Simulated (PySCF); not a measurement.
C$_{3}$H$_{6}$NPSi: geometry relaxation

The run: geometry relaxation of C$_{3}$H$_{6}$NPSi. Method and program: PBE0-D3(BJ)/def2-SVP geometry optimisation, gas phase (PySCF 2.14.0).

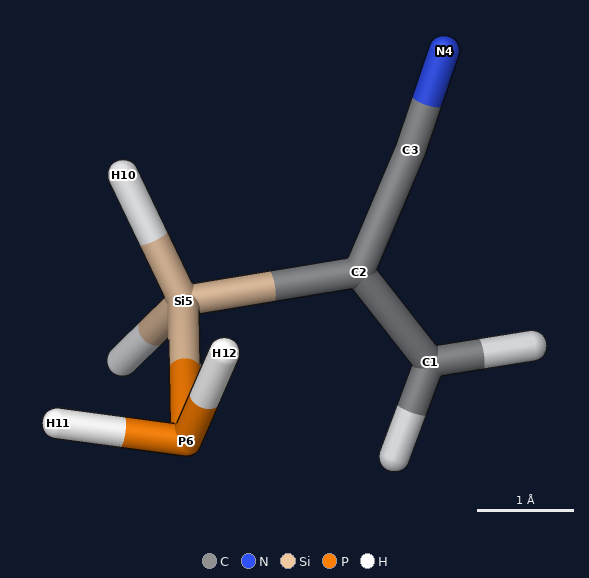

**Figure 1.** The starting structure (stick view, seen at a tilt; atoms are numbered from 1 in the order of the input).

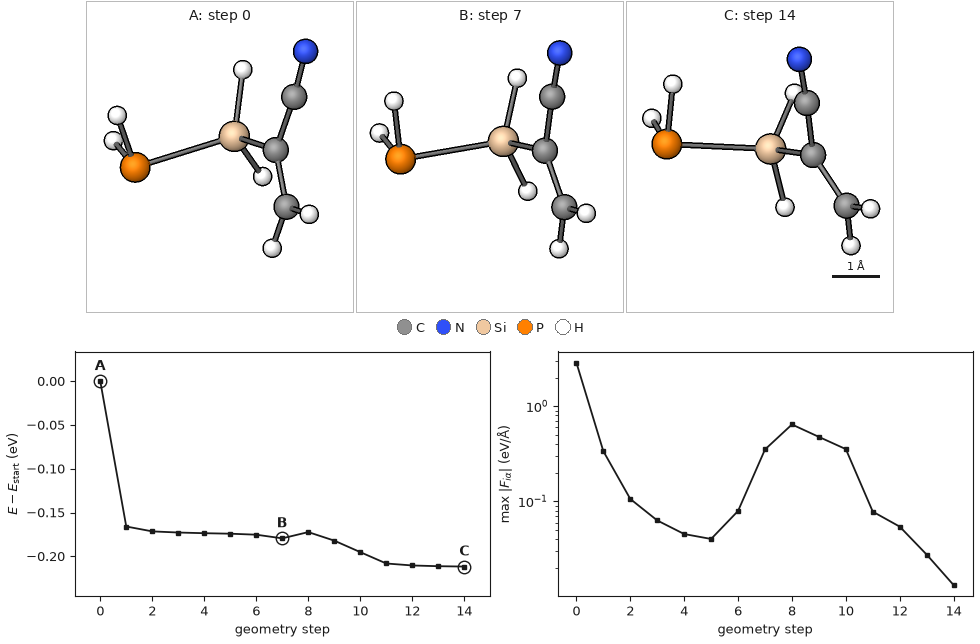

**Figure 2.** Frames of the relaxation (ball-and-stick view, seen at a tilt) above the curves, on which the letters mark them (steps are counted from 0).

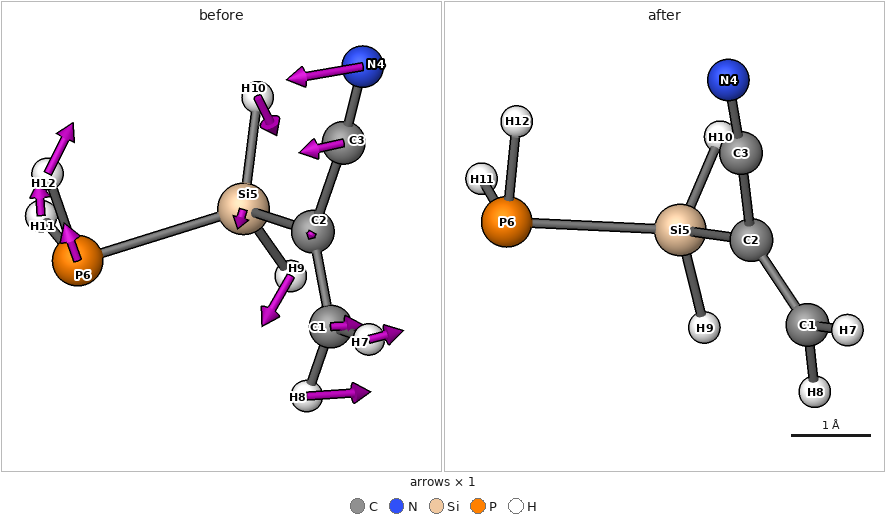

**Figure 3.** Before (left) and after (right) the relaxation, at one scale (ball-and-stick view, seen at a tilt). The pink arrows give the displacements, at true length. The largest move after the best rigid fit is that of N4, 1.04 Å. By element the largest moves are N 1.04 Å, H 0.87 Å, C 0.62 Å, P 0.54 Å, Si 0.28 Å. Among the contacts that change: Si5–H9 1.441 → 1.492 Å, P6–H11 1.389 → 1.430 Å, C1–C2 1.314 → 1.345 Å, C3–N4 1.136 → 1.161 Å. Among the angles that change: Si5–P6–H12 96.0° → 92.3°, C2–C1–H8 123.3° → 120.8°, P6–Si5–H10 115.7° → 113.3°. The energy falls by 0.212 eV in 14 geometry steps. Largest force component: 2.9 eV/Å at the start, 0.013 eV/Å at the end. (Atoms are counted from 1 in the order of the input.)

The input that produced these results follows, with the program's output.

### Input file
```
{"job": {"xc": "PBE0", "basis": "def2-SVP", "d3": "d3bj", "grid": 1, "shake": 0.01, "kind": "geom"}, "charge": 0, "multiplicity": 1}
C     -1.558940     0.249820    -1.072360
C     -0.996140     0.103600     0.105600
C     -1.562900     0.679620     1.258540
N     -1.920450     1.135790     2.235480
Si     0.622070    -0.882840     0.317710
P      2.209050     0.346130    -0.682600
H     -2.478750     0.843480    -1.194570
H     -1.145810    -0.152320    -1.975530
H      0.486990    -2.128010    -0.395370
H      0.821850    -1.138630     1.766520
H      3.259350    -0.389120    -0.148620
H      2.303370     1.304210     0.320300
```

The first line tells a small driver script what to run in PySCF; the rest is the geometry in Å.

Launched with:
```bash
OMP_NUM_THREADS=1 python <driver script> task.json out
```

### Log
```
step   0  E = -802.70502752  max force = 0.055848
step   1  E = -802.71112755  max force = 0.006553
step   2  E = -802.71133231  max force = 0.002063
step   3  E = -802.71138030  max force = 0.001227
step   4  E = -802.71140867  max force = 0.000882
step   5  E = -802.71142964  max force = 0.000784
step   6  E = -802.71147130  max force = 0.001543
step   7  E = -802.71162466  max force = 0.006836
step   8  E = -802.71136207  max force = 0.012506
step   9  E = -802.71172048  max force = 0.009260
step  10  E = -802.71220248  max force = 0.006886
step  11  E = -802.71267981  max force = 0.001516
step  12  E = -802.71276279  max force = 0.001056
step  13  E = -802.71279382  max force = 0.000536
step  14  E = -802.71280871  max force = 0.000257
optimisation converged
```

### Trajectory as extended XYZ (Å, eV, eV/Å), 15 frames, from step=0 to step=14
```
12
Properties=species:S:1:pos:R:3:forces:R:3 step=0 energy=-21842.71636
C    -1.5589    0.2498   -1.0724   -1.4555   0.9091  -1.1811
C    -0.9961    0.1036    0.1056    1.1517  -0.7898   0.9662
C    -1.5629    0.6796    1.2585    0.9524  -0.9206  -2.0229
N    -1.9204    1.1358    2.2355   -1.1893   1.3399   2.8718
Si    0.6221   -0.8828    0.3177   -0.2208   0.9239   0.5602
P     2.2090    0.3461   -0.6826   -0.4053  -0.0161  -1.0096
H    -2.4787    0.8435   -1.1946    0.1375  -0.1570   0.0159
H    -1.1458   -0.1523   -1.9755    0.4106  -0.4260  -0.6508
H     0.4870   -2.1280   -0.3954   -0.0511  -0.8893  -0.5327
H     0.8218   -1.1386    1.7665    0.0528  -0.0285   0.1088
H     3.2593   -0.3891   -0.1486    0.7305  -0.5736   0.2456
H     2.3034    1.3042    0.3203   -0.1134   0.6280   0.6286
12
Properties=species:S:1:pos:R:3:forces:R:3 step=1 energy=-21842.88235
C    -1.4214    0.1376   -1.1576    0.1528  -0.1232   0.0994
C    -0.8268   -0.0163    0.0419    0.0198   0.0342  -0.2097
C    -1.3661    0.5865    1.2165   -0.0125   0.1337   0.3369
N    -1.7145    1.0609    2.2197   -0.0032  -0.1029  -0.2423
Si    0.8034   -0.9737    0.2273   -0.0094  -0.1941  -0.0797
P     2.4154    0.2269   -0.8111    0.1348   0.0615   0.2038
H    -2.3502    0.6977   -1.2746   -0.0858   0.0817  -0.0180
H    -0.9838   -0.3030   -2.0603   -0.0391   0.0041   0.0407
H     0.6695   -2.2755   -0.5079    0.0109   0.1139   0.0630
H     1.0507   -1.2352    1.6735   -0.0079   0.0163   0.0019
H     3.4932   -0.5564   -0.2678   -0.1539   0.0865  -0.0632
H     2.4765    1.2096    0.2364   -0.0067  -0.1117  -0.1328
12
Properties=species:S:1:pos:R:3:forces:R:3 step=2 energy=-21842.88793
C    -1.4187    0.1361   -1.1535   -0.0068  -0.0209   0.0088
C    -0.8159   -0.0150    0.0400   -0.0276   0.0125  -0.0396
C    -1.3612    0.5907    1.2131    0.0871   0.0496   0.1061
N    -1.7288    1.0656    2.2070   -0.0449  -0.0231  -0.0602
Si    0.8086   -0.9808    0.2239   -0.0161  -0.0505  -0.0168
P     2.4174    0.2308   -0.8063    0.0116   0.0124   0.0297
H    -2.3417    0.7135   -1.2660    0.0082  -0.0089  -0.0071
H    -0.9996   -0.3196   -2.0557   -0.0023   0.0088  -0.0066
H     0.6746   -2.2748   -0.5111    0.0028   0.0157   0.0037
H     1.0522   -1.2417    1.6707   -0.0002   0.0062   0.0038
H     3.4847   -0.5518   -0.2637   -0.0067   0.0071  -0.0089
H     2.4742    1.2061    0.2376   -0.0051  -0.0088  -0.0129
12
Properties=species:S:1:pos:R:3:forces:R:3 step=3 energy=-21842.88923
C    -1.4180    0.1328   -1.1526   -0.0276   0.0103   0.0018
C    -0.8119   -0.0126    0.0396   -0.0175   0.0019   0.0180
C    -1.3515    0.5982    1.2142    0.0631  -0.0032  -0.0333
N    -1.7307    1.0754    2.2019   -0.0376   0.0108   0.0146
Si    0.8081   -0.9858    0.2211   -0.0011   0.0083   0.0091
P     2.4164    0.2339   -0.8009   -0.0178  -0.0060  -0.0245
H    -2.3399    0.7117   -1.2678    0.0119  -0.0080   0.0040
H    -1.0021   -0.3270   -2.0540    0.0035  -0.0049  -0.0070
H     0.6733   -2.2755   -0.5171   -0.0018  -0.0126  -0.0133
H     1.0503   -1.2479    1.6681   -0.0001  -0.0027   0.0011
H     3.4836   -0.5478   -0.2619    0.0278  -0.0109   0.0083
H     2.4681    1.2039    0.2453   -0.0028   0.0170   0.0212
12
Properties=species:S:1:pos:R:3:forces:R:3 step=4 energy=-21842.89000
C    -1.4211    0.1286   -1.1502   -0.0162   0.0024  -0.0247
C    -0.8067   -0.0124    0.0380   -0.0097  -0.0022   0.0338
C    -1.3431    0.6092    1.2085    0.0359  -0.0226  -0.0454
N    -1.7365    1.0938    2.1868   -0.0164   0.0220   0.0346
Si    0.8102   -0.9918    0.2177    0.0015   0.0340   0.0148
P     2.4199    0.2368   -0.7921   -0.0155  -0.0087  -0.0291
H    -2.3410    0.7113   -1.2606    0.0050  -0.0031   0.0003
H    -1.0151   -0.3378   -2.0528    0.0037  -0.0061  -0.0011
H     0.6752   -2.2773   -0.5273   -0.0047  -0.0123  -0.0138
H     1.0498   -1.2588    1.6643   -0.0032  -0.0091  -0.0017
H     3.4906   -0.5430   -0.2567    0.0198  -0.0088   0.0120
H     2.4637    1.2005    0.2604   -0.0001   0.0145   0.0201
12
Properties=species:S:1:pos:R:3:forces:R:3 step=5 energy=-21842.89058
C    -1.4240    0.1223   -1.1509   -0.0099  -0.0031  -0.0061
C    -0.8052   -0.0114    0.0362    0.0071  -0.0101   0.0169
C    -1.3330    0.6201    1.2049   -0.0153  -0.0032  -0.0403
N    -1.7296    1.1129    2.1781    0.0109   0.0110   0.0201
Si    0.8093   -0.9943    0.2140    0.0077   0.0207   0.0094
P     2.4223    0.2417   -0.7820    0.0001  -0.0043  -0.0070
H    -2.3416    0.7079   -1.2631   -0.0006   0.0006   0.0018
H    -1.0241   -0.3548   -2.0509    0.0036  -0.0014   0.0036
H     0.6732   -2.2750   -0.5404   -0.0020  -0.0006  -0.0079
H     1.0449   -1.2707    1.6596   -0.0028  -0.0114  -0.0014
H     3.4948   -0.5382   -0.2478    0.0005  -0.0004   0.0072
H     2.4589    1.1987    0.2783    0.0006   0.0022   0.0038
12
Properties=species:S:1:pos:R:3:forces:R:3 step=6 energy=-21842.89171
C    -1.4333    0.1071   -1.1525    0.0099  -0.0209   0.0125
C    -0.8028   -0.0115    0.0306    0.0246  -0.0096  -0.0166
C    -1.3136    0.6450    1.1924   -0.0794   0.0267   0.0045
N    -1.7086    1.1588    2.1557    0.0491  -0.0101  -0.0118
Si    0.8086   -0.9991    0.2055    0.0065  -0.0025  -0.0025
P     2.4301    0.2528   -0.7572    0.0224   0.0039   0.0294
H    -2.3473    0.6975   -1.2653   -0.0071   0.0071   0.0010
H    -1.0464   -0.3900   -2.0474   -0.0015   0.0021   0.0057
H     0.6726   -2.2676   -0.5713    0.0027   0.0184   0.0015
H     1.0339   -1.2995    1.6480   -0.0030  -0.0113  -0.0014
H     3.5022   -0.5290   -0.2212   -0.0251   0.0099  -0.0015
H     2.4504    1.1949    0.3187    0.0008  -0.0137  -0.0208
12
Properties=species:S:1:pos:R:3:forces:R:3 step=7 energy=-21842.89588
C    -1.4931    0.0142   -1.1561    0.0719  -0.0823   0.1141
C    -0.7895   -0.0103   -0.0067    0.1237  -0.0464  -0.1776
C    -1.1962    0.7868    1.1039   -0.3515   0.1965   0.1613
N    -1.5606    1.4213    2.0074    0.2147  -0.1228  -0.1212
Si    0.8075   -1.0192    0.1503    0.0027  -0.0938  -0.0543
P     2.4755    0.3175   -0.5989    0.0909   0.0312   0.1938
H    -2.3882    0.6303   -1.2716   -0.0420   0.0281  -0.0153
H    -1.1875   -0.5977   -2.0111   -0.0128   0.0331   0.0173
H     0.6835   -2.2041   -0.7583    0.0232   0.0867   0.0522
H     0.9685   -1.4647    1.5640   -0.0002  -0.0134   0.0025
H     3.5330   -0.4815   -0.0440   -0.1313   0.0504  -0.0460
H     2.3930    1.1665    0.5571    0.0107  -0.0674  -0.1267
12
Properties=species:S:1:pos:R:3:forces:R:3 step=8 energy=-21842.88874
C    -1.5889   -0.1201   -1.1289    0.1805  -0.1526   0.2275
C    -0.7656   -0.0048   -0.0647    0.1741  -0.0904  -0.3936
C    -1.0169    0.9801    0.9315   -0.6431   0.4896   0.3325
N    -1.3115    1.7809    1.7242    0.3658  -0.3268  -0.2196
Si    0.8185   -1.0307    0.0585    0.0089  -0.1812  -0.1249
P     2.5253    0.4056   -0.3416    0.1521   0.0053   0.3906
H    -2.4680    0.5148   -1.2540   -0.0825   0.0519   0.0024
H    -1.3972   -0.8811   -1.8928   -0.0173   0.0833   0.0006
H     0.7364   -2.0604   -1.0344    0.0437   0.1244   0.1590
H     0.8901   -1.6925    1.3937    0.0085  -0.0144   0.0080
H     3.5480   -0.4294    0.2429   -0.2474   0.1030  -0.1230
H     2.2756    1.0969    0.9017    0.0567  -0.0920  -0.2596
12
Properties=species:S:1:pos:R:3:forces:R:3 step=9 energy=-21842.89849
C    -1.5424   -0.0551   -1.1488    0.1231  -0.1243   0.1627
C    -0.7794   -0.0086   -0.0372    0.1446  -0.0554  -0.2771
C    -1.1065    0.8862    1.0224   -0.4762   0.3233   0.2585
N    -1.4274    1.6066    1.8780    0.2817  -0.2147  -0.1861
Si    0.8105   -1.0267    0.1052    0.0009  -0.1374  -0.0862
P     2.5029    0.3649   -0.4706    0.1186   0.0217   0.2840
H    -2.4292    0.5709   -1.2701   -0.0559   0.0413  -0.0032
H    -1.2929   -0.7436   -1.9630   -0.0193   0.0513   0.0117
H     0.7064   -2.1376   -0.8986    0.0337   0.1112   0.0975
H     0.9247   -1.5824    1.4845    0.0017  -0.0112   0.0047
H     3.5413   -0.4529    0.1009   -0.1827   0.0754  -0.0794
H     2.3378    1.1375    0.7335    0.0296  -0.0813  -0.1871
12
Properties=species:S:1:pos:R:3:forces:R:3 step=10 energy=-21842.91161
C    -1.5830   -0.1082   -1.1444    0.1319  -0.1025   0.1705
C    -0.7771   -0.0064   -0.0673    0.0704  -0.0225  -0.2720
C    -1.0523    0.9500    0.9531   -0.3541   0.3240   0.2828
N    -1.2931    1.7248    1.7872    0.1979  -0.2367  -0.1949
Si    0.8138   -1.0208    0.0733   -0.0017  -0.1471  -0.1057
P     2.5202    0.3992   -0.3716    0.1128   0.0041   0.2812
H    -2.4750    0.5119   -1.2629   -0.0371   0.0358  -0.0035
H    -1.3610   -0.8349   -1.9320   -0.0332   0.0334  -0.0001
H     0.7378   -2.0746   -0.9921    0.0334   0.0935   0.1029
H     0.8933   -1.6577    1.4205   -0.0048   0.0086   0.0049
H     3.5245   -0.4457    0.2187   -0.1486   0.0785  -0.0873
H     2.2977    1.1217    0.8536    0.0331  -0.0691  -0.1787
12
Properties=species:S:1:pos:R:3:forces:R:3 step=11 energy=-21842.92459
C    -1.6087   -0.1283   -1.1551    0.0225  -0.0159   0.0477
C    -0.7842    0.0027   -0.0992   -0.0488   0.0135  -0.0479
C    -1.0552    0.9601    0.9275    0.0780   0.0231   0.0463
N    -1.1875    1.7254    1.7906   -0.0356  -0.0241  -0.0239
Si    0.8140   -1.0016    0.0602   -0.0202  -0.0280  -0.0352
P     2.5390    0.4096   -0.3308    0.0089  -0.0038   0.0340
H    -2.5168    0.4736   -1.2601    0.0105   0.0028  -0.0012
H    -1.3882   -0.8505   -1.9456   -0.0217  -0.0121  -0.0130
H     0.7715   -2.0431   -1.0091    0.0098   0.0108   0.0008
H     0.8677   -1.6579    1.4000   -0.0183   0.0282   0.0085
H     3.4925   -0.4649    0.2783    0.0149   0.0061  -0.0090
H     2.3018    1.1342    0.8792    0.0000  -0.0004  -0.0069
12
Properties=species:S:1:pos:R:3:forces:R:3 step=12 energy=-21842.92685
C    -1.6524   -0.1846   -1.1346   -0.0278   0.0447   0.0543
C    -0.7697    0.0111   -0.1383    0.0103   0.0055  -0.0081
C    -0.9811    1.0349    0.8380    0.0321  -0.0287  -0.0445
N    -1.0756    1.8536    1.6552   -0.0116   0.0149   0.0273
Si    0.8250   -0.9979    0.0140    0.0132  -0.0069  -0.0013
P     2.5619    0.4372   -0.2116   -0.0124   0.0032  -0.0051
H    -2.5549    0.4280   -1.2239   -0.0189  -0.0297  -0.0271
H    -1.4923   -0.9648   -1.8835    0.0082   0.0125  -0.0112
H     0.8187   -1.9710   -1.1167    0.0094  -0.0183  -0.0041
H     0.8304   -1.7307    1.3148   -0.0123   0.0094   0.0104
H     3.4880   -0.4573    0.4083    0.0146  -0.0123  -0.0018
H     2.2480    1.1008    1.0146   -0.0049   0.0058   0.0112
12
Properties=species:S:1:pos:R:3:forces:R:3 step=13 energy=-21842.92770
C    -1.6517   -0.1746   -1.1350   -0.0034  -0.0265  -0.0196
C    -0.7683    0.0140   -0.1381   -0.0220   0.0276  -0.0037
C    -0.9819    1.0297    0.8457    0.0163  -0.0179  -0.0155
N    -1.0834    1.8405    1.6699   -0.0024   0.0153   0.0209
Si    0.8241   -0.9997    0.0154    0.0077   0.0090   0.0042
P     2.5631    0.4312   -0.2210   -0.0085   0.0024  -0.0115
H    -2.5610    0.4274   -1.2305    0.0124   0.0064   0.0239
H    -1.4831   -0.9479   -1.8892    0.0001  -0.0030  -0.0134
H     0.8171   -1.9832   -1.1064    0.0033  -0.0103  -0.0023
H     0.8259   -1.7186    1.3240   -0.0096   0.0044   0.0046
H     3.4918   -0.4611    0.3985    0.0081  -0.0093   0.0011
H     2.2532    1.1015    1.0027   -0.0021   0.0018   0.0113
12
Properties=species:S:1:pos:R:3:forces:R:3 step=14 energy=-21842.92810
C    -1.6487   -0.1680   -1.1400   -0.0127   0.0074  -0.0014
C    -0.7685    0.0155   -0.1393    0.0069  -0.0107  -0.0132
C    -0.9845    1.0224    0.8528   -0.0017  -0.0060  -0.0003
N    -1.0881    1.8247    1.6852    0.0016   0.0043   0.0036
Si    0.8224   -1.0005    0.0187    0.0047   0.0102   0.0049
P     2.5627    0.4258   -0.2317   -0.0011   0.0000  -0.0053
H    -2.5586    0.4340   -1.2265    0.0047   0.0019  -0.0028
H    -1.4777   -0.9320   -1.9035   -0.0011  -0.0027   0.0073
H     0.8148   -1.9962   -1.0929   -0.0004  -0.0006   0.0012
H     0.8207   -1.7048    1.3354   -0.0048   0.0018   0.0003
H     3.4932   -0.4651    0.3882    0.0023  -0.0025   0.0004
H     2.2583    1.1034    0.9896    0.0015  -0.0031   0.0054
```

### Results in brief

```tsv
quantity	value
outcome	converged
total energy	−802.712809 hartree
dipole moment	3.46 D
point group	C1
hardware	1 CPU thread, shared host
wall time	59 s
peak memory	0.53 GiB
```

Hardware used: one thread of Intel Xeon 6975P-C. The machine was shared with other jobs.
